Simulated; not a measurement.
## Electronic structure of CH$_{5}$BO···H$_{2}$S in real space

```yaml
atoms:
  - { symbol: B, position_ang: [-0.2787, -0.8751, -0.9325] }
  - { symbol: S, position_ang: [2.5388, -0.4488, 0.0301] }
  - { symbol: H, position_ang: [0.1927, -1.0472, -2.0194] }
  - { symbol: H, position_ang: [-0.4215, -1.7682, -0.1401] }
  - { symbol: H, position_ang: [2.2417, 0.1876, 1.1735] }
  - { symbol: O, position_ang: [-0.7735, 0.3509, -0.6726] }
  - { symbol: C, position_ang: [-1.3628, 0.6606, 0.5700] }
  - { symbol: H, position_ang: [2.4207, 0.6761, -0.6918] }
  - { symbol: H, position_ang: [-1.4637, -0.2305, 1.1969] }
  - { symbol: H, position_ang: [-0.7448, 1.3982, 1.0892] }
  - { symbol: H, position_ang: [-2.3489, 1.0965, 0.3967] }
```

The product side of a reaction path; geometry: PBE0-D4/def2-TZVP.

All numbers below come from RKS PBE0-D4/def2-TZVPP.

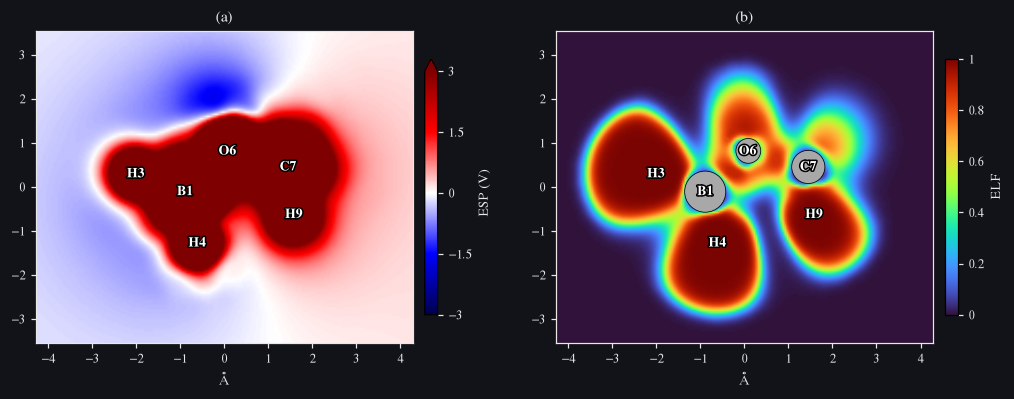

Figure 1. (a) electrostatic potential; (b) electron localisation function on the plane of atoms B1, O6 and C7. Grey discs cover the atomic cores in the ELF map.

### Describe what can be read from this map.

- Atoms in the plane: B, H, O and C.
- B–O (1.35 Å): the ELF peaks at about 0.90 between the atoms, as expected for a short, strongly polar bond.
- C–O (1.41 Å): the ELF peaks at about 0.85 between the atoms; a shared but strongly polarised pair.
- C–H (1.09 Å): the ELF climbs to about 1 towards the hydrogen, as it does in any bond to H: a covalent bond by its length.
- B–H (1.20 Å): the ELF climbs to about 1 towards the hydrogen; a covalent bond by its length.
- The ELF also peaks beside O6, away from the bonds: lone-pair regions.
- Outside the dense part of the complex the potential is most negative (−1.6 V) near O6.

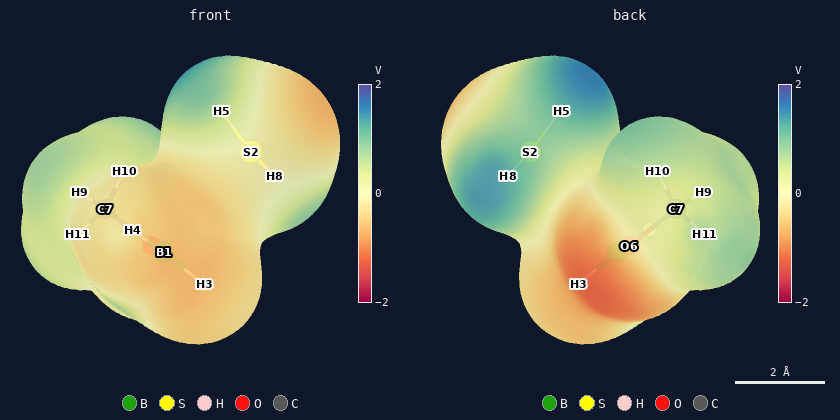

Figure 2. The molecular electrostatic potential painted on the density surface at 0.002 e/bohr³, seen from the front and from behind; red is negative and blue positive.

### Where is the surface potential most negative and most positive?

The most negative region (about −1.2 V) lies over O6, the most positive (about +1.6 V) over H5. O6 is a likely acceptor of a hydrogen bond.

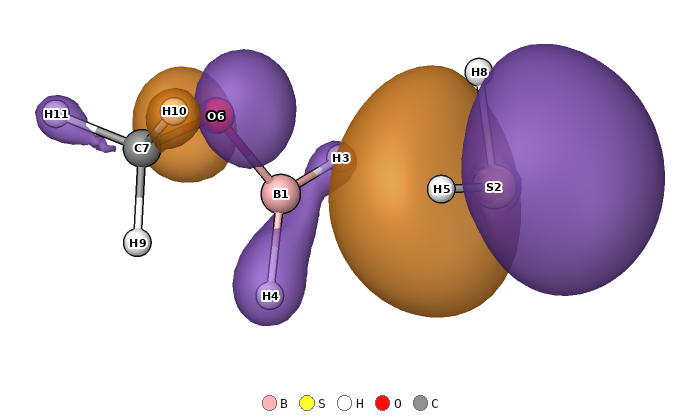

Figure 3. The HOMO at ±0.08 Å⁻³ᐟ² (orange and purple are the two phases), seen from one side.

### Where does this orbital lie, and at what energy?

It lies mainly on S2 (about 80 %) and O6 (about 5 %); largely a lone pair of S2. Its energy is −7.63 eV.

A run of the PBE0-D4/def2-TZVPP calculation behind this (11 atoms in its input) took 3.4 s on 4 threads of Arm Neoverse N1. Launch command: `dft run in.yaml --threads 4 --pin off --events-out ev --progress --plain --max-ram 9574MiB`. The host was shared, so the time is rough. The program was a development build.
